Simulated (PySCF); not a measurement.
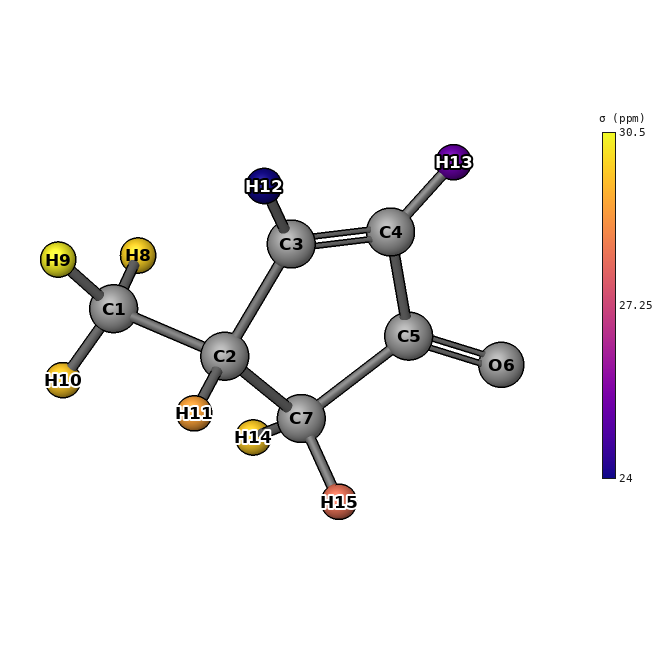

Atoms are coloured by their isotropic NMR shieldings (H only, the others grey). Geometry: a distorted geometry made from a computed GFN2-xTB structure, not a minimum. Properties computed with GIAO PBE0/pcSseg-1 NMR shielding, non-relativistic, gas phase (PySCF 2.14.0).

Question: Which H atom is the most shielded (lowest chemical shift)?

Answer: H9 (30.35 ppm).

Question: Which H atom is the least shielded (highest chemical shift)?

Answer: H12 (24.03 ppm).

Question: How wide is the range of H shifts?

Answer: 6.32 ppm.

List the isotropic NMR shieldings of the H atoms.

| atom | σ (ppm) |
| --- | --- |
| H8 | 29.91 |
| H9 | 30.35 |
| H10 | 29.75 |
| H11 | 29.11 |
| H12 | 24.03 |
| H13 | 25.29 |
| H14 | 29.80 |
| H15 | 28.21 |

Time and hardware: the PBE0/pcSseg-1 NMR shielding run behind this (15 atoms in its input) took 16 s (wall time) on one thread (processor not recorded).
